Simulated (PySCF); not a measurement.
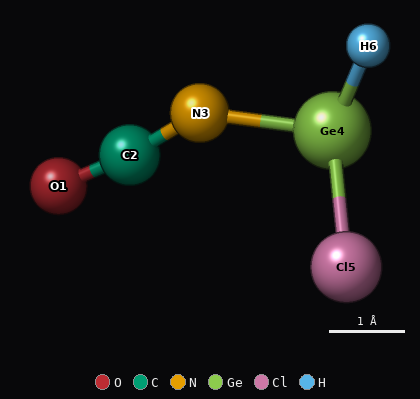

Fig. 1: The input geometry (ball-and-stick view, seen at a tilt; atoms are numbered from 1 in the order of the input). Sticks mark near contacts. Bond lengths as drawn: Cl–Ge 2.20 Å, C–N 1.21 Å, C–O 1.13 Å, Ge–H 1.52 Å and Ge–N 1.81 Å.

## Geometry relaxation, with input and output: CHClGeNO (charge +1) (part 1 of 3)

- system: CHClGeNO, charge +1
- method: HF/3-21G, RHF (PySCF 2.14.0)

The atoms were displaced at random from an optimised geometry. The geometry is that of the parent species in another charge or spin state. Figures and captions count atoms from 1; the log counts them from 0 in places.

## The program's output
```
#|     Arguments passed to driver run_optimizer():      |#
customengine              <pyscf.geomopt.geometric_solver.PySCFEngine object>
maxiter                   80
----------------------------------------------------------
Custom engine selected.
Bonds will be generated from interatomic distances less than 1.20 times sum of covalent radii
18 internal coordinates being used (instead of 18 Cartesians)
Internal coordinate system (atoms numbered from 1):
Distance 1-2
Distance 2-3
Distance 3-4
Distance 4-5
Distance 4-6
Angle 2-3-4
Angle 3-4-5
Angle 3-4-6
Angle 5-4-6
LinearAngleX 1-2-3
LinearAngleY 1-2-3
Dihedral 2-3-4-5
Dihedral 2-3-4-6
Translation-X 1-6
Translation-Y 1-6
Translation-Z 1-6
Rotation-A 1-6
Rotation-B 1-6
Rotation-C 1-6
<class 'geometric.internal.Distance'> : 5
<class 'geometric.internal.Angle'> : 4
<class 'geometric.internal.LinearAngle'> : 2
<class 'geometric.internal.Dihedral'> : 2
<class 'geometric.internal.TranslationX'> : 1
<class 'geometric.internal.TranslationY'> : 1
<class 'geometric.internal.TranslationZ'> : 1
<class 'geometric.internal.RotationA'> : 1
<class 'geometric.internal.RotationB'> : 1
<class 'geometric.internal.RotationC'> : 1
> ===== Optimization Info: ====
> Job type: Energy minimization
> Maximum number of optimization cycles: 80
> Initial / maximum trust radius (Angstrom): 0.100 / 0.300
> Convergence Criteria:
> Will converge when all 5 criteria are reached:
>  |Delta-E| < 1.00e-06
>  RMS-Grad  < 3.00e-04
>  Max-Grad  < 4.50e-04
>  RMS-Disp  < 1.20e-03
>  Max-Disp  < 1.80e-03
> === End Optimization Info ===

Geometry optimization cycle 1
Cartesian coordinates (Angstrom)
 Atom        New coordinates             dX        dY        dZ
   O  -0.023919  -1.613503  -2.225280    0.000000  0.000000  0.000000
   C  -0.235219  -0.996009  -1.303116    0.000000  0.000000  0.000000
   N  -0.558804  -0.443049  -0.273016    0.000000  0.000000  0.000000
  Ge  -0.194715   1.070831   0.652349    0.000000  0.000000  0.000000
  Cl   1.941306   0.962770   1.152414   -0.000000  0.000000  0.000000
   H  -0.945658   0.983959   1.971816    0.000000  0.000000  0.000000

WARN: Mole.unit (angstrom) is changed to Bohr

converged SCF energy = -2689.17458597822
--------------- SecondOrderRHF_Scanner gradients ---------------
         x                y                z
0 O    -0.0096134265     0.0137237525     0.0266750918
1 C     0.0160863890     0.0106860484    -0.0113828391
2 N    -0.0140715468    -0.0761892653    -0.0141521874
3 Ge    -0.0095379244     0.0911081407    -0.0193122486
4 Cl     0.0050239469    -0.0162520137     0.0108070847
5 H     0.0121125618    -0.0230766625     0.0073650987
----------------------------------------------
cycle 1: E = -2689.17458598  dE = -2689.17  norm(grad) = 0.132673
Step    0 : Gradient = 5.416e-02/9.362e-02 (rms/max) Energy = -2689.1745859782
Hessian Eigenvalues: 2.30000e-02 5.00000e-02 5.00000e-02 ... 2.52487e-01 9.85133e-01 1.49825e+00

Geometry optimization cycle 2
Cartesian coordinates (Angstrom)
 Atom        New coordinates             dX        dY        dZ
   O  -0.062717  -1.625214  -2.284690   -0.038798 -0.011711 -0.059410
   C  -0.254094  -1.016805  -1.340487   -0.018875 -0.020796 -0.037371
   N  -0.535758  -0.454013  -0.291743    0.023046 -0.010964 -0.018727
  Ge  -0.149141   0.928190   0.726092    0.045574 -0.142641  0.073743
  Cl   1.982871   1.047630   1.191201    0.041565  0.084860  0.038787
   H  -0.998170   1.085211   1.974795   -0.052512  0.101252  0.002979
converged SCF energy = -2689.20484962606
--------------- SecondOrderRHF_Scanner gradients ---------------
         x                y                z
0 O    -0.0023618802    -0.0013612267     0.0034956168
1 C     0.0147418943     0.0118750418    -0.0121327944
2 N    -0.0209426120    -0.0451874098     0.0107160150
3 Ge    -0.0052844991     0.0589187524    -0.0229627094
4 Cl     0.0082738160    -0.0095681846     0.0097509911
5 H     0.0055732809    -0.0146769731     0.0111328809
----------------------------------------------
cycle 2: E = -2689.20484963  dE = -0.0302636  norm(grad) = 0.0881627
Step    1 : Displace = 9.973e-02/1.669e-01 (rms/max) Trust = 1.000e-01 (=) Grad = 3.599e-02/6.346e-02 (rms/max) E (change) = -2689.2048496261 (-3.026e-02) Quality = 1.092
Hessian Eigenvalues: 2.29911e-02 4.99997e-02 5.00000e-02 ... 2.67734e-01 1.03465e+00 1.53176e+00

Geometry optimization cycle 3
Cartesian coordinates (Angstrom)
 Atom        New coordinates             dX        dY        dZ
   O  -0.153343  -1.628045  -2.335950   -0.090626 -0.002831 -0.051259
   C  -0.271958  -1.033279  -1.368888   -0.017864 -0.016474 -0.028402
   N  -0.456070  -0.452055  -0.315491    0.079688  0.001958 -0.023748
  Ge  -0.083833   0.727872   0.845965    0.065308 -0.200318  0.119873
  Cl   1.989893   1.161066   1.244700    0.007022  0.113435  0.053500
   H  -1.041699   1.189441   1.904831   -0.043529  0.104230 -0.069963
converged SCF energy = -2689.23066722427
--------------- SecondOrderRHF_Scanner gradients ---------------
         x                y                z
0 O    -0.0008666884    -0.0040604593    -0.0020940487
1 C     0.0126965695     0.0103831207    -0.0099712829
2 N    -0.0171515644    -0.0120355977     0.0233599125
3 Ge    -0.0000514870     0.0108837744    -0.0217404470
4 Cl     0.0020826168    -0.0017886172     0.0051299199
5 H     0.0032905535    -0.0033822208     0.0053159462
----------------------------------------------
cycle 3: E = -2689.23066722  dE = -0.0258176  norm(grad) = 0.0452798
Step    2 : Displace = 1.362e-01/2.430e-01 (rms/max) Trust = 1.414e-01 (+) Grad = 1.849e-02/3.138e-02 (rms/max) E (change) = -2689.2306672243 (-2.582e-02) Quality = 0.956
Hessian Eigenvalues: 2.29938e-02 5.00000e-02 5.00000e-02 ... 3.12012e-01 1.03557e+00 1.53418e+00

Geometry optimization cycle 4
Cartesian coordinates (Angstrom)
 Atom        New coordinates             dX        dY        dZ
   O  -0.287751  -1.606590  -2.383119   -0.134409  0.021455 -0.047169
   C  -0.286287  -1.048435  -1.387010   -0.014330 -0.015156 -0.018121
   N  -0.314645  -0.461550  -0.331714    0.141424 -0.009496 -0.016222
  Ge  -0.020773   0.485487   1.036511    0.063060 -0.242385  0.190547
  Cl   1.943694   1.285837   1.302728   -0.046199  0.124771  0.058028
   H  -1.051246   1.310250   1.737770   -0.009547  0.120810 -0.167061
converged SCF energy = -2689.23214103452
--------------- SecondOrderRHF_Scanner gradients ---------------
         x                y                z
0 O    -0.0005042461    -0.0012095587    -0.0011080837
1 C     0.0057502684     0.0030669628    -0.0068557292
2 N    -0.0089147250     0.0019606497     0.0035738397
3 Ge     0.0041882777    -0.0182118251     0.0138134423
4 Cl    -0.0069550946     0.0054487371    -0.0027143482
5 H     0.0064355195     0.0089450342    -0.0067091209
----------------------------------------------
cycle 4: E = -2689.23214103  dE = -0.00147381  norm(grad) = 0.0313114
Step    3 : Displace = 1.846e-01/3.181e-01 (rms/max) Trust = 2.000e-01 (+) Grad = 1.278e-02/2.324e-02 (rms/max) E (change) = -2689.2321410345 (-1.474e-03) Quality = 0.165
Hessian Eigenvalues: 2.29028e-02 5.00000e-02 5.00000e-02 ... 4.40139e-01 1.03242e+00 1.53280e+00

Geometry optimization cycle 5
Cartesian coordinates (Angstrom)
 Atom        New coordinates             dX        dY        dZ
   O  -0.299275  -1.657057  -2.354240   -0.011523 -0.050467  0.028879
   C  -0.287338  -1.050941  -1.386360   -0.001051 -0.002506  0.000650
   N  -0.302556  -0.412764  -0.360970    0.012089  0.048787 -0.029256
  Ge  -0.021089   0.612727   0.947850   -0.000316  0.127240 -0.088661
  Cl   1.984003   1.267756   1.317566    0.040309 -0.018081  0.014838
   H  -1.090754   1.205279   1.811321   -0.039508 -0.104972  0.073551
converged SCF energy = -2689.23895386597
--------------- SecondOrderRHF_Scanner gradients ---------------
         x                y                z
0 O    -0.0004966738    -0.0010982055    -0.0019550847
1 C     0.0051163972     0.0013463880    -0.0054398547
2 N    -0.0074453098    -0.0000477486     0.0092707778
3 Ge     0.0027086524    -0.0046629645    -0.0012104712
4 Cl    -0.0019598186     0.0016294880     0.0001352875
5 H     0.0020767526     0.0028330426    -0.0008006547
----------------------------------------------
cycle 5: E = -2689.23895387  dE = -0.00681283  norm(grad) = 0.0159461
Step    4 : Displace = 9.113e-02/1.580e-01 (rms/max) Trust = 9.228e-02 (-) Grad = 6.510e-03/1.189e-02 (rms/max) E (change) = -2689.2389538660 (-6.813e-03) Quality = 0.702
Hessian Eigenvalues: 2.29013e-02 5.00000e-02 5.00000e-02 ... 5.90710e-01 1.02442e+00 1.53169e+00

Geometry optimization cycle 6
Cartesian coordinates (Angstrom)
 Atom        New coordinates             dX        dY        dZ
   O  -0.353475  -1.684343  -2.331115   -0.054200 -0.027286  0.023126
   C  -0.292365  -1.048159  -1.384428   -0.005026  0.002782  0.001932
   N  -0.244460  -0.375352  -0.386575    0.058096  0.037411 -0.025605
  Ge  -0.004300   0.638534   0.933062    0.016789  0.025807 -0.014789
  Cl   1.995720   1.287935   1.345318    0.011717  0.020180  0.027752
   H  -1.118130   1.146384   1.798905   -0.027376 -0.058894 -0.012416
converged SCF energy = -2689.24019621562
--------------- SecondOrderRHF_Scanner gradients ---------------
         x                y                z
0 O    -0.0002504887    -0.0006844714    -0.0017115725
1 C     0.0021662650     0.0013916947    -0.0007929738
2 N    -0.0028433639     0.0019337494     0.0073702496
3 Ge     0.0010244891    -0.0043985087    -0.0044679453
4 Cl    -0.0002254493     0.0007430093     0.0000220806
5 H     0.0001285478     0.0010145268    -0.0004198386
----------------------------------------------
cycle 6: E = -2689.24019622  dE = -0.00124235  norm(grad) = 0.0109109
Step    5 : Displace = 5.190e-02/7.429e-02 (rms/max) Trust = 9.228e-02 (=) Grad = 4.454e-03/8.133e-03 (rms/max) E (change) = -2689.2401962156 (-1.242e-03) Quality = 1.402
Hessian Eigenvalues: 2.26776e-02 5.00000e-02 5.00000e-02 ... 5.63213e-01 1.02353e+00 1.52798e+00

Geometry optimization cycle 7
Cartesian coordinates (Angstrom)
 Atom        New coordinates             dX        dY        dZ
   O  -0.400466  -1.712642  -2.313464   -0.046991 -0.028299  0.017651
   C  -0.296635  -1.048202  -1.390614   -0.004270 -0.000043 -0.006186
   N  -0.195106  -0.348196  -0.417986    0.049354  0.027156 -0.031411
  Ge   0.007444   0.662373   0.925336    0.011744  0.023839 -0.007726
  Cl   1.998955   1.308211   1.375951    0.003234  0.020275  0.030634
   H  -1.131201   1.103456   1.795944   -0.013071 -0.042928 -0.002961
converged SCF energy = -2689.24050570284
--------------- SecondOrderRHF_Scanner gradients ---------------
         x                y                z
0 O     0.0000779352     0.0004442940     0.0003886163
1 C    -0.0004137222     0.0000113395    -0.0005552749
2 N    -0.0001724874    -0.0042774617    -0.0040356364
3 Ge     0.0003388846     0.0040347587     0.0042143154
4 Cl     0.0002743877    -0.0000307990     0.0000409322
5 H    -0.0001049979    -0.0001821315    -0.0000529525
----------------------------------------------
cycle 7: E = -2689.2405057  dE = -0.000309487  norm(grad) = 0.00835023
Step    6 : Displace = 4.367e-02/6.496e-02 (rms/max) Trust = 1.305e-01 (+) Grad = 3.409e-03/5.883e-03 (rms/max) E (change) = -2689.2405057028 (-3.095e-04) Quality = 0.802
Hessian Eigenvalues: 2.25014e-02 5.00000e-02 5.00000e-02 ... 5.57988e-01 1.02348e+00 1.53040e+00

Geometry optimization cycle 8
Cartesian coordinates (Angstrom)
 Atom        New coordinates             dX        dY        dZ
   O  -0.404097  -1.711788  -2.309525   -0.003632  0.000855  0.003939
   C  -0.296194  -1.045534  -1.388289    0.000441  0.002668  0.002325
   N  -0.190133  -0.344337  -0.417159    0.004973  0.003860  0.000827
  Ge   0.008009   0.658791   0.921944    0.000565 -0.003582 -0.003392
  Cl   1.996349   1.308246   1.376291   -0.002606  0.000035  0.000339
   H  -1.130942   1.099620   1.791906    0.000259 -0.003836 -0.004038
converged SCF energy = -2689.24053689444
--------------- SecondOrderRHF_Scanner gradients ---------------
         x                y                z
0 O    -0.0000313172    -0.0001473938    -0.0003037109
1 C    -0.0003799618     0.0009563033     0.0006991446
2 N     0.0009017089    -0.0000396427     0.0013057462
3 Ge    -0.0002120083    -0.0003919691    -0.0014105733
4 Cl    -0.0002155005    -0.0001783694    -0.0001169934
5 H    -0.0000629211    -0.0001989284    -0.0001736132
----------------------------------------------
cycle 8: E = -2689.24053689  dE = -3.11916e-05  norm(grad) = 0.0025566
Step    7 : Displace = 4.909e-03/6.335e-03 (rms/max) Trust = 1.846e-01 (+) Grad = 1.044e-03/1.587e-03 (rms/max) E (change) = -2689.2405368944 (-3.119e-05) Quality = 0.675
Hessian Eigenvalues: 2.25039e-02 5.00000e-02 5.00000e-02 ... 5.79013e-01 1.03025e+00 1.53389e+00

Geometry optimization cycle 9
Cartesian coordinates (Angstrom)
 Atom        New coordinates             dX        dY        dZ
   O  -0.400302  -1.711161  -2.312260    0.003795  0.000627 -0.002735
   C  -0.296052  -1.046449  -1.389610    0.000142 -0.000916 -0.001321
   N  -0.194381  -0.347128  -0.416195   -0.004249 -0.002791  0.000965
  Ge   0.006722   0.657892   0.923406   -0.001287 -0.000899  0.001462
  Cl   1.996443   1.307429   1.375165    0.000094 -0.000818 -0.001125
   H  -1.129439   1.104417   1.794660    0.001504  0.004797  0.002755
converged SCF energy = -2689.24054296505
--------------- SecondOrderRHF_Scanner gradients ---------------
         x                y                z
0 O    -0.0000155988    -0.0000298079    -0.0000708121
1 C    -0.0002981055     0.0005148961    -0.0002583048
2 N     0.0005177948    -0.0008224190     0.0005855076
3 Ge    -0.0001336261     0.0003613854    -0.0002072074
4 Cl    -0.0000118068    -0.0000186337    -0.0000176839
5 H    -0.0000586576    -0.0000054208    -0.0000314994
----------------------------------------------
cycle 9: E = -2689.24054297  dE = -6.0706e-06  norm(grad) = 0.00138232
Step    8 : Displace = 3.867e-03/5.521e-03 (rms/max) Trust = 1.846e-01 (=) Grad = 5.643e-04/1.135e-03 (rms/max) E (change) = -2689.2405429650 (-6.071e-06) Quality = 1.002
Hessian Eigenvalues: 2.25518e-02 5.00000e-02 5.00000e-02 ... 5.77242e-01 1.03067e+00 1.53001e+00

Geometry optimization cycle 10
Cartesian coordinates (Angstrom)
 Atom        New coordinates             dX        dY        dZ
   O  -0.400584  -1.711464  -2.312182   -0.000282 -0.000303  0.000078
   C  -0.296098  -1.046451  -1.389809   -0.000046 -0.000002 -0.000199
   N  -0.194031  -0.346939  -0.416587    0.000350  0.000189 -0.000392
  Ge   0.006637   0.657868   0.923275   -0.000085 -0.000023 -0.000131
  Cl   1.996222   1.307619   1.375570   -0.000221  0.000190  0.000405
   H  -1.129154   1.104366   1.794899    0.000285 -0.000051  0.000239
converged SCF energy = -2689.24054315752
--------------- SecondOrderRHF_Scanner gradients ---------------
         x                y                z
0 O    -0.0000042462    -0.0000053171    -0.0000131310
1 C    -0.0003310358     0.0005013719    -0.0002940066
2 N     0.0005642005    -0.0008568310     0.0005123520
3 Ge    -0.0002161968     0.0003677475    -0.0001754196
4 Cl    -0.0000008564    -0.0000091945    -0.0000040268
5 H    -0.0000118653     0.0000022232    -0.0000257681
```

Timing: the PySCF run behind this (6 atoms in its input) took 41 s of wall time on one thread of Arm Neoverse V2. The host was shared with other jobs, which can slow a run.
